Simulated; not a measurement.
```
CELL_PARAMETERS angstrom
6.44908 0.00000 0.30339
0.00000 -3.82668 0.00000
-0.24301 0.00000 -6.64065
ATOMIC_POSITIONS crystal
Ge 0.45640 0.00000 0.70507
Ge 0.50991 0.50000 0.12186
Ge 0.04967 0.50000 0.84712
B 0.37523 0.50000 0.82490
Sb 0.85866 0.00000 0.63156
Sb 0.92382 0.50000 0.22585
Sb 0.32230 0.00000 0.31029
```

Space group Pm; a cell that goes back to a database of computed crystals (as listed there, or changed since), not necessarily the ambient phase; started from the Zn3PBr3-6 prototype, which need not be the ambient phase.

Computed with DFT, r2SCAN+rVV10, plane waves, PAW.

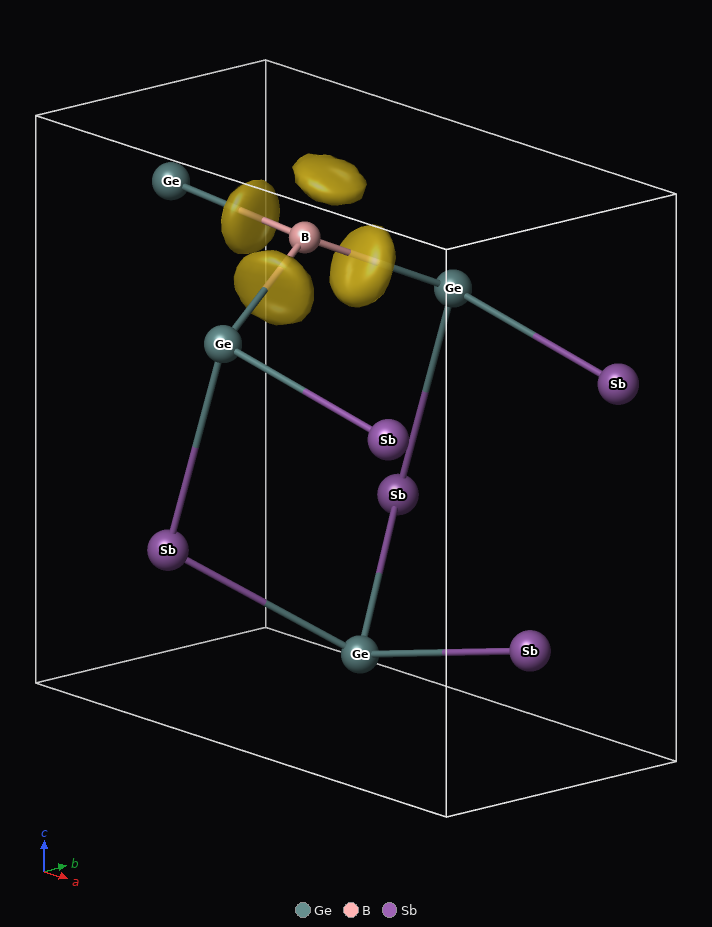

Ge₃BSb₃. Isosurface of the electron localisation function at 0.8 (yellow), seen at an oblique angle. Core shells and regions of very low density are left out. Sticks mark near contacts.

In a PAW calculation such maps are meaningful between the atoms, not at the nuclei.

> Where are the electrons localised?

The ELF exceeds this value in four regions between bonded B–Ge atoms (shared pairs), counted in one cell of 7 atoms. Regions shared between cells count once. Profiles from the grid: Ge–B (2.09 Å): the ELF peaks at about 0.90 between the atoms, as expected for a covalent bond. Ge–Sb (2.63 Å): the ELF peaks at about 0.75 between the atoms.

Cost: the r2SCAN+rVV10 single point behind this (7 atoms in its input) took 1.9 min of wall time on 4 threads of AMD EPYC (Zen 3), with a peak memory of 1.1 GiB. Command: `dft run input.yaml --threads 4 --pin off --max-ram 4608MiB --backend cpu --events-out ev --progress --plain --runs-dir out`. The host was shared, and the program was a development build.
